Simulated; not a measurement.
# C2H6ClGeN: what the fields show

Input file:

```
crystal:
  periodic: [false, false, false]
  atoms:
    - {symbol: C, position_ang: [-0.997737, -0.003721, 0.582835]}
    - {symbol: N, position_ang: [0.187168, 0.192045, -0.213641]}
    - {symbol: C, position_ang: [1.116477, -0.912051, -0.133638]}
    - {symbol: Ge, position_ang: [0.673952, 1.589502, -1.278852]}
    - {symbol: Cl, position_ang: [-1.087190, 2.900680, -0.993058]}
    - {symbol: H, position_ang: [-1.665249, 0.851120, 0.491417]}
    - {symbol: H, position_ang: [-0.736150, -0.133727, 1.640737]}
    - {symbol: H, position_ang: [-1.535358, -0.905214, 0.262272]}
    - {symbol: H, position_ang: [1.455815, -1.071508, 0.897439]}
    - {symbol: H, position_ang: [1.997887, -0.719309, -0.752846]}
    - {symbol: H, position_ang: [0.655787, -1.844816, -0.482065]}
basis:
  gaussian: {orbitals: def2-TZVPP}
hamiltonian: {xc: pbe0, dispersion: d4}
output: {orbitals: {seedname: orbitals}}
```

Launched as:

```sh
dft run in.yaml --threads 4 --pin off --events-out ev --progress --plain --max-ram 10444MiB
```

Geometry: PBE0-D4/def2-TZVP.

Method: RKS PBE0-D4/def2-TZVPP.

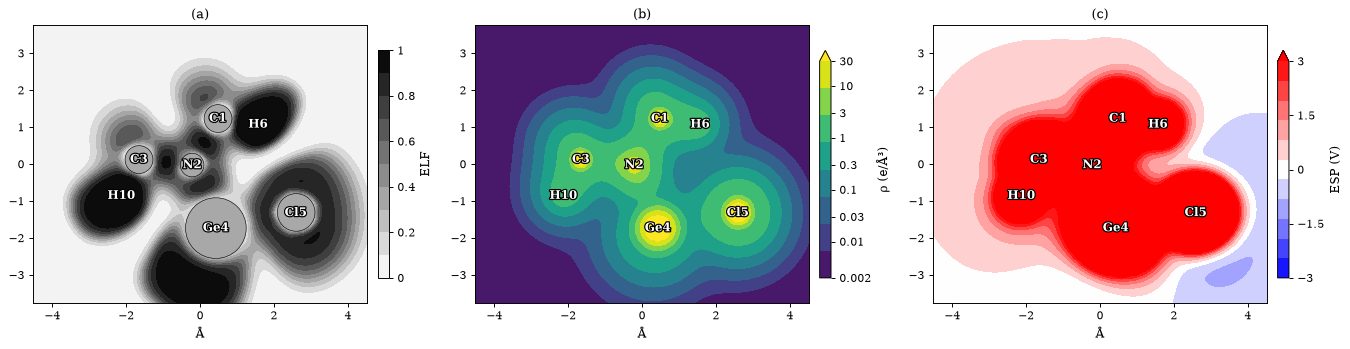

Figure 1. (a) ELF; (b) electron density; (c) electrostatic potential on the plane of atoms N2, C1 and H6. Grey discs cover the atomic cores in the ELF map.

What does the map show?

- The plane passes through C, N, Ge, Cl and H nuclei.
- C–N (1.44 Å): ρ is about 2 e/Å³ halfway; the ELF peaks at about 0.90 between the atoms, as expected for a shared electron pair.
- Ge–N (1.82 Å): ρ is about 0.97 e/Å³ halfway; the ELF peaks at about 0.85 in the valence shell of N, 0.6 Å from its nucleus, and is about 0.45 at the midpoint.
- Ge–Cl (2.21 Å): ρ at the midpoint is about 0.69 e/Å³, with its minimum of 0.62 e/Å³ about 1.0 Å from Ge; the ELF peaks at about 0.85 in the valence shell of Cl, 0.8 Å from its nucleus, and is about 0.65 at the midpoint.
- C–H (1.09 Å): ρ is about 2.1 e/Å³ halfway; the ELF climbs to about 1 towards the hydrogen, as it does in any bond to H (a covalent bond by its length).
- The ELF also peaks beside Cl5, away from the bonds: lone-pair regions.
- In this plane, outside the dense part of the molecule, the potential is most negative (−0.9 V) near Cl5.

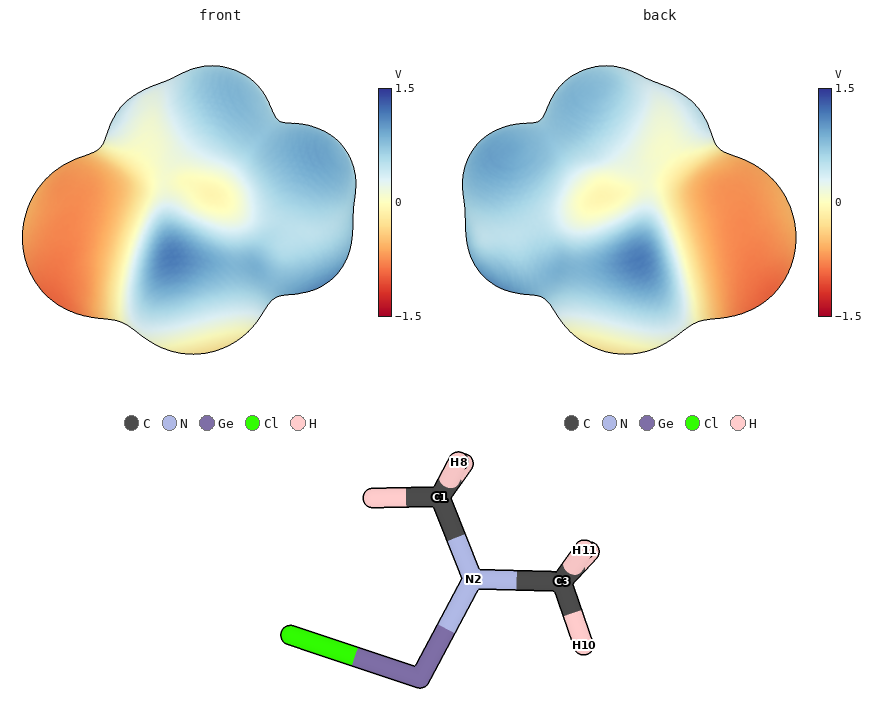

Figure 2. The electrostatic potential painted on the density surface at 0.002 e/bohr³, seen from the front and from behind; red is negative and blue positive. The bare structure is drawn below in the same view.

Where is the surface potential most negative and most positive?

The most negative region (about −0.9 V) lies over Cl5, the most positive (about +1.1 V) over Ge4.

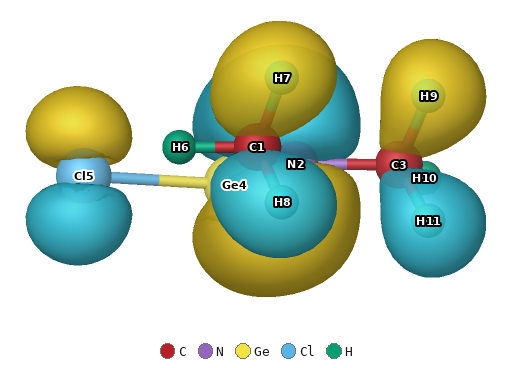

Figure 3. The HOMO at ±0.08 Å⁻³ᐟ² (yellow and cyan are the two phases), seen from one side.

What is the character of this orbital?

It lies mainly on N2 (about 45 %), Ge4 (about 15 %), C3 (about 10 %), C1 (about 10 %) and Cl5 (about 5 %). Its energy is −7.10 eV.

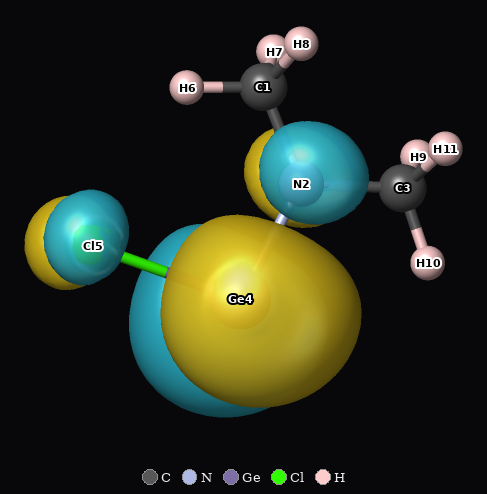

Figure 4. The LUMO at ±0.1 Å⁻³ᐟ² (yellow and cyan are the two phases), seen at a tilt.

What is the character of this orbital?

By Hirshfeld shares it lies mainly on Ge4 (about 75 %), N2 (about 10 %) and Cl5 (about 10 %). Its energy is −1.72 eV.

A run of the PBE0-D4/def2-TZVPP single point behind this (11 atoms in its input) took 12 s of wall time on 4 threads of Intel Xeon at 2.5 GHz. The host was shared, and the program was a development build.
